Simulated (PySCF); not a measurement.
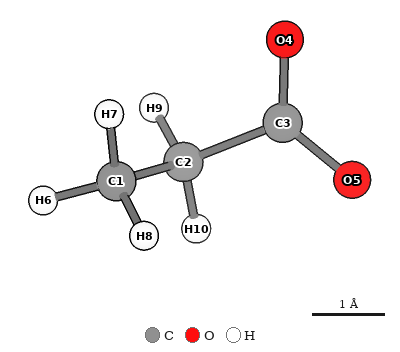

Starting structure of C₃H₅O₂ (charge −1). Style: ball-and-stick. Shown from a free direction.

The start comes from GFN2-xTB. Its atoms were then displaced at random by about 0.01 Å.

Method: PBE0-D3(BJ)/def2-SVP geometry optimisation, gas phase (PySCF).

```xyz
10

C    -1.0852   -0.1441    0.3428
C     0.1400   -0.3891   -0.4873
C     1.3201    0.5315    0.0165
O     1.2572    1.7430   -0.2327
O     2.2499   -0.0618    0.6106
H    -1.9746   -0.6709   -0.0398
H    -1.3261    0.9434    0.3099
H    -0.9234   -0.3974    1.3723
H    -0.0477   -0.1392   -1.5162
H     0.4402   -1.4364   -0.3970
```

Q: What does the optimiser find from here?

A: Over 14 geometry steps the energy falls by 15.6 kJ/mol. The atom that moves furthest after the best rigid fit is O5 (0.75 Å). By element the largest moves are O 0.75 Å, H 0.27 Å, C 0.13 Å. Near-neighbour distances that change, for instance: C2–H9 1.075 → 1.107 Å, C1–H8 1.072 → 1.104 Å, C1–C2 1.500 → 1.518 Å, C1–H7 1.114 → 1.101 Å. Among the angles between lasting bonds that change: H9–C2–H10 110.5° → 105.9°, C1–C2–C3 109.8° → 113.7°, H6–C1–H7 106.4° → 109.9°. Among other motions, groups turn about C2–C3 by about 45°.

Final geometry:

```xyz
10

C    -1.1436   -0.0733    0.2861
C     0.1749   -0.4361   -0.3728
C     1.3588    0.5191    0.0168
O     1.0256    1.6717    0.3632
O     2.4943    0.0223   -0.0973
H    -2.0147   -0.6015   -0.1451
H    -1.2803    1.0148    0.1890
H    -1.1212   -0.2910    1.3678
H     0.0724   -0.3744   -1.4733
H     0.4844   -1.4726   -0.1554
```

After the run, drawn alike:

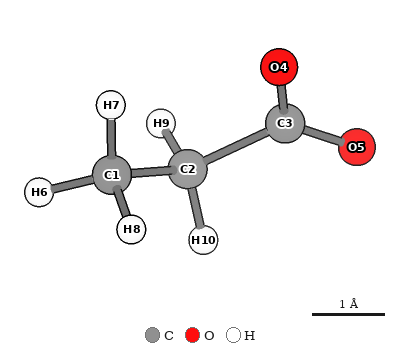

Limits of the set-up: the basis has no diffuse functions, which an anion needs.

Cost: the PBE0-D3(BJ)/def2-SVP geometry optimisation behind this (10 atoms in its input) needed 40 s on one thread of Intel Xeon Platinum 8488C, with a peak memory of 0.4 GiB. The host was shared, so the time is rough.
